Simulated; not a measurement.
# CH3ClF2Si: what the fields show

```csv
atom,x (Å),y (Å),z (Å)
Si,0.0009,0.0314,0.0131
Cl,-0.2662,-0.1928,2.0432
F,1.5848,0.1184,-0.2716
C,-0.8832,1.5321,-0.6197
H,-1.9650,1.4530,-0.4215
H,-0.5052,2.4396,-0.1206
H,-0.7335,1.6419,-1.7070
F,-0.5290,-1.3098,-0.7060
```

Level of theory: RKS PBE-D4/6-31G*.

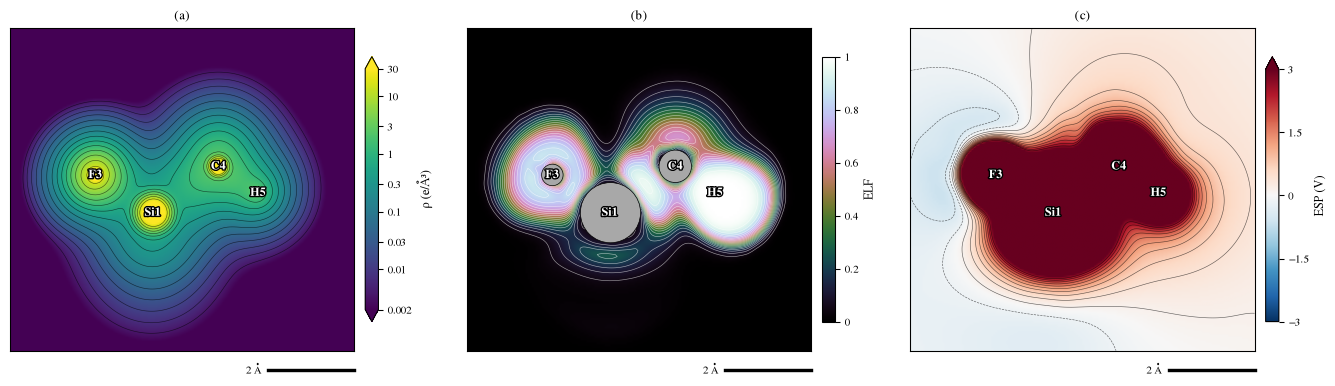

Figure 1. (a) total electron density; (b) ELF; (c) electrostatic potential on the plane of atoms Si1, C4 and H5. Grey discs cover the atomic cores in the ELF map.

**Read the bonding off the picture.**

Atoms in the plane: Si, F, C and H.
Si–F (1.61 Å): ρ is about 1.1 e/Å³ halfway; the ELF peaks at about 0.85 in the valence shell of F, 0.5 Å from its nucleus, and is about 0.35 at the midpoint.
C–Si (1.85 Å): ρ at the midpoint is about 1 e/Å³; the ELF peaks at about 0.95 between the atoms, as expected for a shared electron pair.
C–H (1.10 Å): ρ is about 1.9 e/Å³ halfway; the ELF climbs to about 1 towards the hydrogen, as it does in any bond to H; a covalent bond by its length.
The ELF also peaks beside F3, away from the bonds: lone-pair regions.
In this plane, outside the dense part of the molecule, the potential is most negative (−0.6 V) near F3 and F8.

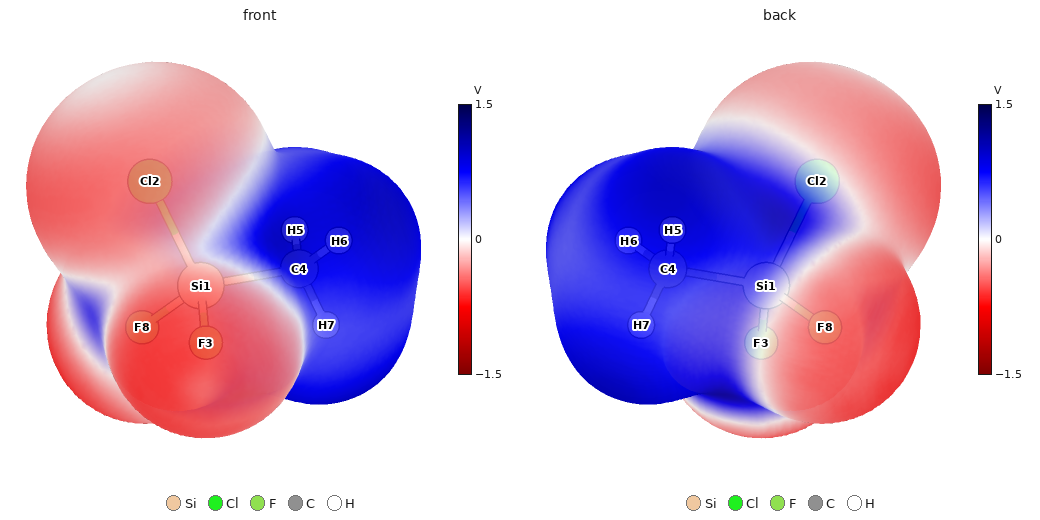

Figure 2. The electrostatic potential painted on the density surface at 0.001 e/bohr³, seen from the front and from behind; the colour scale runs from red (negative) to blue (positive).

**Which sites attract a positive test charge, and which a negative one?**

A positive charge is drawn to the negative regions and a negative charge to the positive ones. The most negative region (about −0.6 V) lies over F3 and F8, the most positive (about +1.0 V) over Si1, H5, H6 and H7.

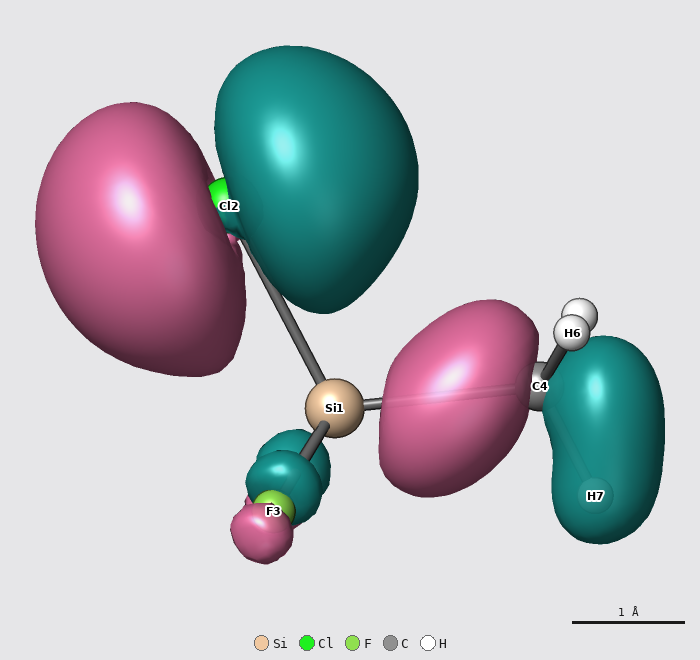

Figure 3. The HOMO at ±0.1 Å⁻³ᐟ² (teal and pink are the two phases), seen across its widest extent.

**Where does this orbital lie, and at what energy?**

Its weight (Hirshfeld) is mainly on Cl2 (about 75 %), C4 (about 10 %) and Si1 (about 10 %); largely a lone pair of Cl2. Its energy is −8.02 eV.

Cost: the PBE-D4/6-31G* relaxation behind this (8 atoms in its input) took 33 s (wall time) on one thread of AMD EPYC 7R43 (Zen 3), with a peak memory of 0.16 GiB. Launch command: `dft run input.yaml --threads 1 --pin off --max-ram 2048MiB --backend cpu --events-out ev --progress --plain --runs-dir out`. The host was shared with other jobs. The program was a development build.
